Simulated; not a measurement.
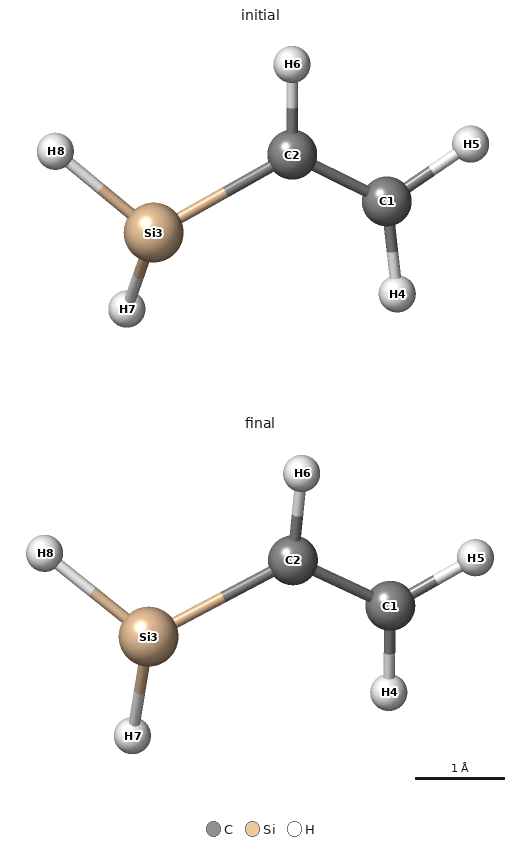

The structure of C₂H₅Si (multiplicity 2) (coarse preliminary run) before (top) and after (bottom) a relaxation, at one scale.

A ball-and-stick model, seen at a tilt.

The start comes from a force field.

All numbers below come from UKS PBE-D4/def2-SVP.

The input:
```yaml
crystal:
  periodic: [false, false, false]
  atoms:
    - {symbol: C, position_ang: [-0.353000, 0.942400, -0.863200]}
    - {symbol: C, position_ang: [-0.345400, 0.318000, 0.284000]}
    - {symbol: Si, position_ang: [0.912600, -0.886100, 0.758900]}
    - {symbol: H, position_ang: [0.411900, 0.872000, -1.665300]}
    - {symbol: H, position_ang: [-1.211400, 1.675700, -1.087700]}
    - {symbol: H, position_ang: [-1.111400, 0.493600, 1.032800]}
    - {symbol: H, position_ang: [1.322800, -1.748600, -0.379000]}
    - {symbol: H, position_ang: [0.466100, -1.724100, 1.863700]}
basis:
  gaussian: {orbitals: def2-SVP}
magnetization: {spin_polarized: true, initial_magnetization: 1}
hamiltonian: {xc: pbe, dispersion: d4}
relax: {f_tol: 0.03, max_steps: 200}
```

### Summarise the run.

After 5 accepted moves (6 points after the start) the energy has fallen by 5.46 kcal/mol. The largest force component goes from 2.9 to 0.013 eV/Å. The line search rejected the trial step at point 2 of the run, counted from 0. The largest move after the best rigid fit is that of H7, 0.28 Å. By element the largest moves are H 0.28 Å, Si 0.07 Å, C 0.07 Å. Near-neighbour distances that change, for instance: C1–C2 1.306 → 1.358 Å, Si3–H8 1.457 → 1.505 Å, C1–H5 1.151 → 1.103 Å, C2–Si3 1.805 → 1.850 Å. Bond angles that change, for instance: C2–C1–H4 126.9° → 122.0°, C1–C2–H6 121.6° → 117.9°, H7–Si3–H8 109.4° → 112.6°. The run took of the order of 25 core-seconds on a shared host.
